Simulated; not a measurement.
## Band gap of GeH/GeH (chair bilayer) from density functionals to GW

What gap does each level of theory give for GeH/GeH (chair bilayer), and in what time?

Method: density functionals, hybrids and G0W0, plane waves, PAW.

## Step 1: The starting structure

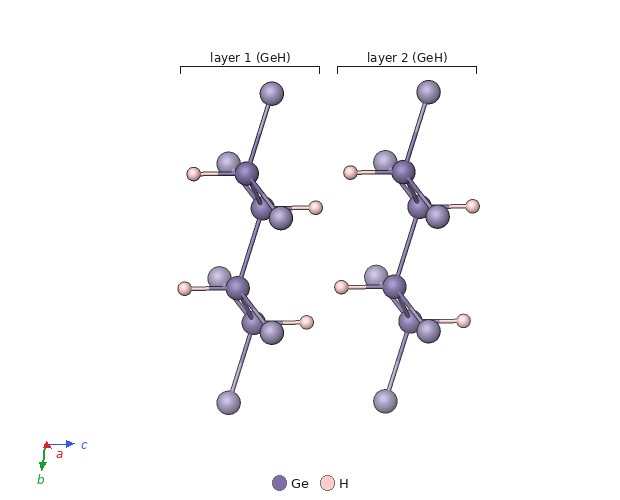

The cell as given, from the side, with the c axis across the page (germanium purple, hydrogen pink). 1×2×1 cells are drawn. Some periodic images of atoms are drawn too.

The cell holds 8 atoms: 4 Ge and 4 H. Its edges and angles: a = 3.998 Å, b = 3.998 Å, c = 40.000 Å, α = 90.0°, β = 90.0°, γ = 120.0°. Regions: layer 1 (GeH), 4 atoms (2 Ge and 2 H); layer 2 (GeH), 4 atoms (2 Ge and 2 H). Vacuum lies along c.

Structure file:

```cif
data_structure
_symmetry_space_group_name_H-M 'P 1'
_symmetry_Int_Tables_number 1
_cell_length_a 3.9984
_cell_length_b 3.9984
_cell_length_c 40.0000
_cell_angle_alpha 90.000
_cell_angle_beta 90.000
_cell_angle_gamma 120.000
_cell_volume 553.82
loop_
_atom_site_label
_atom_site_type_symbol
_atom_site_fract_x
_atom_site_fract_y
_atom_site_fract_z
_atom_site_occupancy
Ge1 Ge 0.33333 0.66667 0.45204 1
Ge2 Ge 0.66667 0.33333 0.43375 1
H3 H 0.33333 0.66667 0.49065 1
H4 H 0.66667 0.33333 0.39509 1
Ge5 Ge 0.33333 0.66667 0.56625 1
Ge6 Ge 0.66667 0.33333 0.54796 1
H7 H 0.33333 0.66667 0.60491 1
H8 H 0.66667 0.33333 0.50935 1
```

The structure was relaxed with PBEsol-D3(BJ). The runs that relaxed it are not among those shown. The Coulomb interaction is cut off across the vacuum.

The logs state that the PAW files were generated under PBE.

## Step 2: PBEsol on the 6×6×1 mesh

Levels along a band path and on the mesh show where this functional puts the band edges.

This step: DFT, PBEsol, plane waves, PAW; PAW set soft_1.

Contents of input.yaml:

```yaml
crystal:
  lattice:
    - [3.998435107, 0.0, 0.0]
    - [-1.9992175535, 3.462746378, 0.0]
    - [0.0, 0.0, 40.0]
  atoms:
    - { symbol: Ge, position: [0.3333333333, 0.6666666667, 0.4520411675] }
    - { symbol: Ge, position: [0.6666666667, 0.3333333333, 0.4337475179] }
    - { symbol: H, position: [0.3333333333, 0.6666666667, 0.4906471677] }
    - { symbol: H, position: [0.6666666667, 0.3333333333, 0.3950850362] }
    - { symbol: Ge, position: [0.3333333333, 0.6666666667, 0.5662524821] }
    - { symbol: Ge, position: [0.6666666667, 0.3333333333, 0.5479588325] }
    - { symbol: H, position: [0.3333333333, 0.6666666667, 0.6049149638] }
    - { symbol: H, position: [0.6666666667, 0.3333333333, 0.5093528323] }
  periodic: [true, true, false]
kpoints:
  mp_grid: { grid: [6, 6, 1] }
  band_path:
    path:
      - [0, 0, 0]
      - [0.5, 0, 0]
      - [0.3333333333333, 0.3333333333333, 0]
      - [0, 0, 0]
    npoints: 10
hamiltonian:
  xc: pbesol
  pseudopotentials: { kind: paw, paw: { folder: soft_1 }, xc_functional: pbe }
scf:
  occupations: { method: fermi_dirac, width: 0.02 }
  n_extra_bands: 6
output:
  eigenvalues: true
  write_density: true
  write_potential: true
  elf: true
  volumetric_format: npy
```

Launch:

```console
> dft run input.yaml --threads 4 --pin off --max-ram 17510MiB --backend cpu --events-out ev --progress --plain --runs-dir out
```

Numbers of over 12 decimals in the logs are rounded to 6 here.

The log of the run:

```text
scf.n_extra_bands = 6 over 30 filled bands (N_el = 60.0): the run solves 36 bands
Engine: dft, aarch64-unknown-linux-gnu
Pseudopotentials: kind: paw
Pseudopotential: Ge, paw, valence charge 14, recommended cutoff 420 eV (normal), soft_1/Ge.paw
Pseudopotential: H, paw, valence charge 1, recommended cutoff 420 eV (normal), soft_1/H.paw
Functional definition: PBEsol
  exchange = pbesol_x
  correlation = pbesol_c
Crystal: 8 atoms, lattice volume = 553.823 Å³
Basis set: ecut = 420 eV, 10909 PW (Γ)
Bands: 36, of which v1, the nominal top of the filled ones, is band 30 counted from 1 (29 counted from 0)
Symmetry: 12 space group operations
Space group: P-3m1 (ITA 164), of the structure as read, at distance tolerance 8.2e-5 Å
k-points: 7 of 36
Non-local potential: Ge, projectors of the file, l = 0: 2, l = 1: 2, l = 2: 3, l = 3: 1
Non-local potential: H, projectors of the file, l = 0: 2, l = 1: 1
PAW form: soft (Blöchl's): semilocal exchange-correlation on the pseudo side does not see the compensation charge
PAW frozen core: Ge, regenerated for the run's functional, and the local potential with it (the file was generated under x = pbe(κ = 0.804, μ = 0.219515), c = pbe(β = 0.066725))
PAW one-centre angular grid: Ge, 590 points (default); XC on 64 Gauss nodes
PAW one-centre angular grid: H, 110 points (default); XC on 64 Gauss nodes
Initial density: superposition of atomic densities (neutral atoms: chi_scale 0, normalization atom)
Initial wavefunctions: pseudopotential atomic-orbital guess
Functional: x = pbesol(κ = 0.804, μ = 0.123457), c = pbesol(β = 0.046)
SCF iter   1: F=—  HF=-17076.503234 eV  |F-HF|=—  |Δ(HF+E_count)|=         —  Δρ=2.63e-2  dr2=3.21e0  ethr=3.10e-3  ⟨swp⟩=11.0  Hψ=1323  notcnv=0
preconditioner: auto → Resta (q_TF=auto, 1.884 Å⁻¹)  ε∞=1.6  [insulator: Δε(μ)=1.161 eV  Ē_g=9.237 eV  σ=0.020 eV  W_gap=1.00  n_scr=64 (ndim 8)  ℏωp=7.1 eV  f_vac=0.736  D(μ)=0.00/eV (n_scr^D=0)  ε∞_Penn≈1.6  vacuum switching on, ρ_ref=6.2e-3 e/Å³]
SCF iter   2: F=—  HF=-17075.746285 eV  |F-HF|=—  |Δ(HF+E_count)|=   7.57e-1  Δρ=1.16e-2  dr2=6.57e-1  ethr=3.10e-3  ⟨swp⟩=3.0  Hψ=402  notcnv=0  defer=11
SCF iter   3: F=—  HF=-17075.607174 eV  |F-HF|=—  |Δ(HF+E_count)|=   1.39e-1  Δρ=2.30e-3  dr2=1.55e-1  ethr=1.10e-3  ⟨swp⟩=3.6  Hψ=400  notcnv=0  defer=11
SCF iter   4: F=—  HF=-17075.579942 eV  |F-HF|=—  |Δ(HF+E_count)|=   2.72e-2  Δρ=9.34e-4  dr2=9.46e-3  ethr=2.58e-4  ⟨swp⟩=4.6  Hψ=409  notcnv=0  defer=11
SCF iter   5: F=—  HF=-17075.580485 eV  |F-HF|=—  |Δ(HF+E_count)|=   5.43e-4  Δρ=3.17e-4  dr2=4.28e-4  ethr=1.58e-5  ⟨swp⟩=3.1  Hψ=424  notcnv=0  defer=11
SCF iter   6: F=—  HF=-17075.581059 eV  |F-HF|=—  |Δ(HF+E_count)|=   5.73e-4  Δρ=5.11e-5  dr2=1.51e-5  ethr=7.14e-7  ⟨swp⟩=3.0  Hψ=500  notcnv=0  defer=11
SCF iter   7: F=—  HF=-17075.581095 eV  |F-HF|=—  |Δ(HF+E_count)|=   3.67e-5  Δρ=1.49e-5  dr2=1.33e-6  ethr=2.52e-8  ⟨swp⟩=2.4  Hψ=469  notcnv=0  defer=11
SCF iter   8: F=—  HF=-17075.581097 eV  |F-HF|=—  |Δ(HF+E_count)|=   2.07e-6  Δρ=4.36e-6  dr2=1.02e-7  ethr=2.21e-9  ⟨swp⟩=2.9  Hψ=494  notcnv=0  defer=11
SCF iter   9: F=-17075.581098 eV  HF=-17075.581098 eV  |F-HF|=1.62e-9  |Δ(HF+E_count)|=   3.28e-7  Δρ=1.23e-6  dr2=9.25e-9  ethr=1.67e-10  ⟨swp⟩=15.1  Hψ=1197  notcnv=0
SCF 1 converged in 9 iterations: F = -17075.581098 eV  dr2 = 9.25e-9
[...]
NSCF: frozen V_eff on 31 k-points
WARN: The output density's exchange-correlation potential varies sharply where the density is thin. Do not read a vacuum level from v_tot or v_xc, or from such a field of the output density. On a cell that repeats whose density bears no net charge and no dipole along the vacuum's axis use v_es (v_loc + v_h of the components); under efield.dipole_correction with no amplitude use v_es + v_field, which holds any externa [...]
SCF converged after 9 iterations
Free energy (F): -17075.581098 eV
Harris-Foulkes:  -17075.581098 eV  (|F-HF|=1.62e-9)
Internal energy: -17075.581098 eV  (E = F + TS)
E sigma→0 (E₀):  -17075.581098 eV
Fermi energy:    -4.263639 eV
--- Per-component energies (eV) ---
  E_band       = -1346.298835
  E_kinetic    = 423.028710
  E_local      = -180569.984180  (includes V_loc(G=0)·N_el)
  E_nonlocal   = 884.069104
  E_hartree    = 89698.847739
  E_xc         = -317.310974
  E_vxc        = -303.562640  (∫ρ·V_xc dr)
  E_paw        = -7896.252835  (= ΣΔE_a)
  E_vpaw       = -1177.550695  (= ΣTr[D̂ρ^β])
  E_aug_tail   = -0.003546  (compensation charges beyond the density's cutoff)
  E_ewald      = 80698.353133
  E_core_change = 3.671751  (= ΣΔE_core)
  E_smearing   = -0.000000  (= −TS)
  E_closure    = 0.000000  (closes the sum)
  Σ components = -17075.581098   (vs F -17075.581098, Δ=0.00e0)
--- Band table (eV; the first three rows and the last of 7) ---
  k-point 0: bands = [... 26 lower, -4.9132, -4.9132, -4.8228, -4.8228, -3.7185, -3.4422, -1.0753 (-1.0753°), -0.7330, ... 2 higher]
  k-point 1: bands = [... 26 lower, -6.9195, -6.3598, -5.4642, -5.3655, -2.4459, -2.2617, -1.1372 (-1.1372°), -0.6071 (-0.6071°), ... 2 higher]
  k-point 2: bands = [... 26 lower, -7.4837, -7.2334, -6.2175, -6.1126, -2.9602, -2.6126, -1.1328, -0.5833 (-0.5833°), ... 2 higher]
  k-point 6: bands = [... 26 lower, -8.3676, -8.2257, -7.5710, -7.5710, -1.3532, -0.9189, -0.9189, -0.0070, ... 2 higher]
  ° read free of the cell's end (the report's vacuum.weakly_bound_levels)
```

Wall time 7.6 s (4 threads of Arm Neoverse V1, shared host); peak memory 0.93 GiB; 29 s of CPU time.

In the SCF lines HF is the Harris–Foulkes energy and dr2 the Hartree energy of the density residual, in eV; the loop may stop once dr2 is under the threshold and the program's other checks hold. Hψ counts applications of the Hamiltonian.

Numbers from this step:

```yaml
filled_bands: 30
gap: 1.104 eV
valence_top_at: Γ
conduction_bottom_at: Γ
least_direct_gap: 1.104 eV
cell_height: 40.00 Å
thickness_between_outer_atoms: 8.393 Å
ionisation_potential_top_face: 4.823 eV
electron_affinity_top_face: 3.719 eV
```

Over mesh and path the gap is 1.104 eV, direct, at k = Γ. The program's warnings for this run: xc potential rough in thin density.

## Step 3: PBEsol+SOC on the 6×6×1 mesh

This run has two-component orbitals with spin-orbit coupling.

This step: DFT, PBEsol with spin-orbit coupling, plane waves, PAW; PAW set soft_1.

Changes to input.yaml since step 2:

```diff
@@ -18,19 +18,14 @@
   band_path:
-    path:
-      - [0, 0, 0]
-      - [0.5, 0, 0]
-      - [0.3333333333333, 0.3333333333333, 0]
-      - [0, 0, 0]
-    npoints: 10
+    path: [[0.0, 0.0, 0.0], [0.5, 0.0, 0.0], [0.3333333333, 0.3333333333, 0.0]]
+    npoints: 1
 hamiltonian:
   xc: pbesol
-  pseudopotentials: { kind: paw, paw: { folder: soft_1 }, xc_functional: pbe }
+  pseudopotentials: { kind: paw_fr, paw: { folder: soft_1 }, xc_functional: pbe }
 scf:
   occupations: { method: fermi_dirac, width: 0.02 }
-  n_extra_bands: 6
+  n_extra_bands: 12
+magnetization:
+  noncollinear: true
+  spin_orbit: true
 output:
   eigenvalues: true
-  write_density: true
-  write_potential: true
-  elf: true
-  volumetric_format: npy
```

The log of the run:

```text
[...]
non-collinear run that drives no moment, with spin-orbit: no starting moment large enough to seed its density (crystal.atoms[].spin), no starting occupations that ask for one, no magnetisation constraint and no magnetic field, so the semilocal B_xc is pinned to zero
Crystal: 8 atoms, lattice volume = 553.823 Å³
Basis set: ecut = 420 eV, 10909 PW (Γ)
Bands: 72, of which v1, the nominal top of the filled ones, is band 60 counted from 1 (59 counted from 0)
Symmetry: 12 space group operations + 12 with time reversal
[...]
k-points: 7 of 36
Projection manifold: j_resolved (fully-relativistic pseudo-atomic orbitals)
[...]
SCF iter   1: F=—  HF=-17076.877510 eV  |F-HF|=—  |Δ(HF+E_count)|=         —  Δρ=2.63e-2  dr2=3.19e0  dr2_m=0.00e0 (ungated)  ethr=3.10e-3  |M|=0.00e0 ∫|m|=0.00e0 μB  |m|>n=0.0e0 m-floor=0.0e0 τ_xc=0.0e0  β_m=0.30  ⟨swp⟩=10.1  Hψ=1435  notcnv=0
[...]
site 4: m = (+0.0000, +0.0000, +0.0000) μB, |m| = 0.0000 μB  (R = 0.64 Å)
  site 5: m = (+0.0000, +0.0000, +0.0000) μB, |m| = 0.0000 μB  (R = 0.64 Å)
  site 6: m = (+0.0000, +0.0000, +0.0000) μB, |m| = 0.0000 μB  (R = 0.64 Å)
  site 7: m = (+0.0000, +0.0000, +0.0000) μB, |m| = 0.0000 μB  (R = 0.64 Å)
Free energy (F): -17075.957750 eV
[...]
Internal energy: -17075.957750 eV  (E = F + TS)
E sigma→0 (E₀):  -17075.957750 eV
Fermi energy:    -4.220636 eV
[...]
--- Band table (eV; the first three rows and the last of 7) ---
  k-point 0: bands = [... 56 lower, -4.8170, -4.8170, -4.7247, -4.7247, -3.7168, -3.7168, -3.4420, -3.4420, ... 8 higher]
  k-point 1: bands = [... 56 lower, -5.4618, -5.4618, -5.3630, -5.3630, -2.4464, -2.4464, -2.2618, -2.2618, ... 8 higher]
  k-point 2: bands = [... 56 lower, -6.2155, -6.2155, -6.1111, -6.1111, -2.9592, -2.9592, -2.6117, -2.6117, ... 8 higher]
  k-point 6: bands = [... 56 lower, -7.5838, -7.5838, -7.5561, -7.5561, -1.3524, -1.3524, -0.9272, -0.9272, ... 8 higher]
  ° read free of the cell's end (the report's vacuum.weakly_bound_levels)
[key lines of the parts left out:]
SCF converged after 9 iterations
Magnetization: |M| = 0.0000 μB,  M = (+0.0000, +0.0000, +0.0000) μB
```

The job ended after 29 s (4 threads; peak memory 2.4 GiB; 1.9 min of CPU time).

Numbers from this step:

```
gap                             : 1.008 eV
valence top at                  : Γ
conduction bottom at            : Γ
least direct gap                : 1.008 eV
cell height                     : 40.00 Å
thickness between outer atoms   : 8.393 Å
ionisation potential (top face) : 4.725 eV
electron affinity (top face)    : 3.717 eV
```

Over mesh and listed points the gap is 1.008 eV, direct, at k = Γ. PBEsol+SOC against PBEsol: 1.008 − 1.104 = −0.096 eV, with the same mesh, set of files (read in its fully relativistic form for the spin-orbit run) and cutoff, and both edges at the same k points. The spin-orbit run sees mesh and listed points alone, so its gap is an upper bound: the coupling can move an edge off these points, and the change over the zone, its sign included where it is small, is not known.

## Step 4: HSE06 on the 3×3×1 mesh

HSE06 mixes in a quarter of exact exchange at short range.

This step: DFT, HSE06, plane waves, PAW; PAW set soft_1.

Changes to input.yaml since step 3:

```diff
@@ -16,3 +16,3 @@
 kpoints:
-  mp_grid: { grid: [6, 6, 1] }
+  mp_grid: { grid: [3, 3, 1] }
   band_path:
@@ -21,10 +21,7 @@
 hamiltonian:
-  xc: pbesol
-  pseudopotentials: { kind: paw_fr, paw: { folder: soft_1 }, xc_functional: pbe }
+  xc: hse06
+  pseudopotentials: { kind: paw, paw: { folder: soft_1 } }
 scf:
-  occupations: { method: fermi_dirac, width: 0.02 }
-  n_extra_bands: 12
-magnetization:
-  noncollinear: true
-  spin_orbit: true
+  occupations: { method: fixed }
+  n_extra_bands: 6
 output:
```

The log of the run:

```text
[...]
davidson cushion auto → on  (no smearing: the cushion is to keep the highest requested band from converging to the state above it; pin scf.eigensolver.cushion to override)
Crystal: 8 atoms, lattice volume = 553.823 Å³
Basis set: ecut = 420 eV, 10909 PW (Γ)
Bands: 36, of which v1, the nominal top of the filled ones, is band 30 counted from 1 (29 counted from 0)
Symmetry: 12 space group operations
[...]
k-points: 3 of 9
[...]
Internal energy: -17245.554284 eV  (E = F + TS)
E sigma→0 (E₀):  -17245.554284 eV
Fermi energy:    -5.226180 eV
[...]
--- Band table (eV) ---
  k-point 0: bands = [... 26 lower, -5.3207, -5.3207, -5.2262, -5.2262, -3.1608, -2.9762, -0.8063, -0.4868, ... 2 higher]
  k-point 1: bands = [... 26 lower, -8.2632, -7.9477, -6.7078, -6.5998, -2.5042, -2.1429, -0.6520, -0.1558, ... 2 higher]
  k-point 2: bands = [... 26 lower, -8.9494, -8.8077, -8.3244, -8.3244, -0.8927, -0.3847, -0.3847, 0.4635, ... 2 higher]
  the weakly bound empty levels are not read free of the cell's end (exact_exchange)
[key lines of the parts left out:]
Free energy (F): -17245.554284 eV
```

The job ended after 72 s (4 threads; peak memory 3.9 GiB).

This step gave:

* gap: 2.065 eV
* valence top at: Γ
* conduction bottom at: Γ
* least direct gap: 2.065 eV
* ionisation potential (top face): 5.226 eV
* electron affinity (top face): 3.161 eV
* exact-exchange fraction: 0.25

Over mesh and listed points the gap is 2.065 eV, direct, at k = Γ. HSE06 against PBEsol: 2.065 − 1.104 = +0.961 eV. The runs also differ in mesh (6×6×1 and 3×3×1), so how much of this comes from the functional alone is not known.

(Continued in part 2 of 2.)

[Paths, hosts, dates, memory and timing lines, banners, echoed tables and standing remarks are left out of the program output.]

[Logs are printed without paths, hosts, clocks, repeated set-up lines and the standing remarks that a program may print on its own settings, such as how far it seeks lower states.]

[Runs of the session that timed out or met a known fault of the program may be left out.]

[Cells called generated may have been cut or substituted from an entry of the Crystallography Open Database or the Materials Project.]

[Hosts, paths, dates, database ids (printed as entryN), source tags and the programs' standing remarks are cut or masked in the printed files.]
